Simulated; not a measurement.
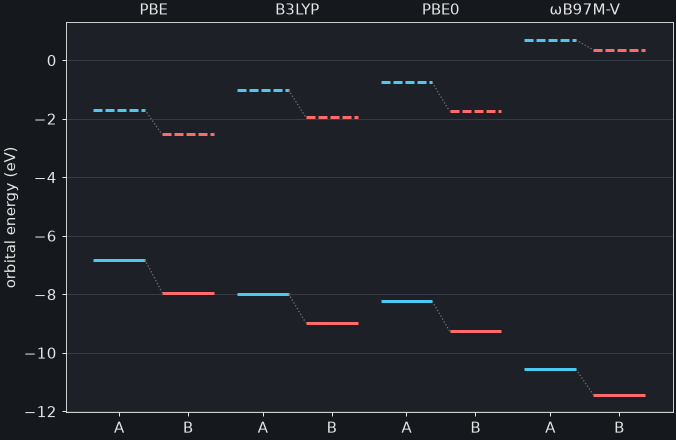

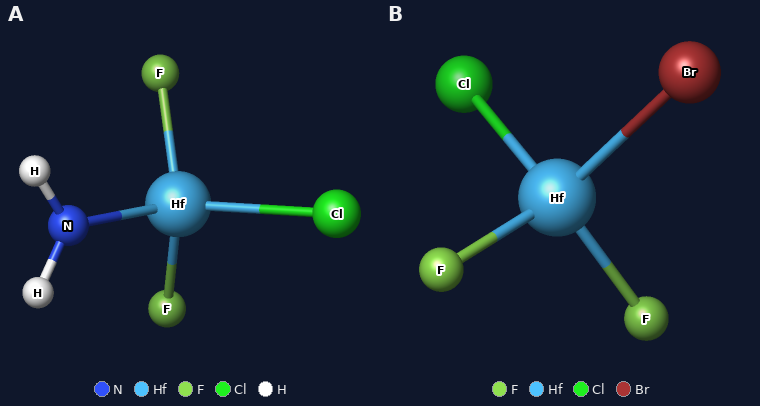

One change: A, HfNH₂ClF₂ (SMILES [NH2][Hf]([F])([F])[Cl]), becomes B, HfBrClF₂ (SMILES [F][Hf]([F])([Cl])[Br]). NH₂ on Hf is replaced by Br. HOMO (solid) and LUMO (dashed) computed in def2-TZVPP at PBE0-D4/def2-TZVP geometries, both minima by their frequencies, gas phase. Empty levels above zero depend strongly on the basis.

Question: What does the change do to HOMO and LUMO?

Answer: PBE: the HOMO falls by 1.13 eV, the LUMO falls by 0.85 eV, and the separation goes from 5.12 to 5.40 eV. B3LYP: the HOMO falls by 0.99 eV, the LUMO falls by 0.93 eV, and the separation goes from 6.97 to 7.03 eV. PBE0: the HOMO falls by 1.02 eV, the LUMO falls by 0.98 eV, and the separation goes from 7.48 to 7.51 eV. ωB97M-V: the HOMO falls by 0.87 eV, the LUMO falls by 0.34 eV, and the separation goes from 11.26 to 11.79 eV.

Question: Do the functionals agree on the effect?

Answer: They agree on the direction for both levels; the HOMO shift lies between −1.13 and −0.87 eV and the LUMO shift between −0.98 and −0.34 eV, while the separations themselves differ by up to 6.4 eV between functionals.

Note: core potentials past krypton; spin-orbit coupling is left out, and with Hf it can shift these values.
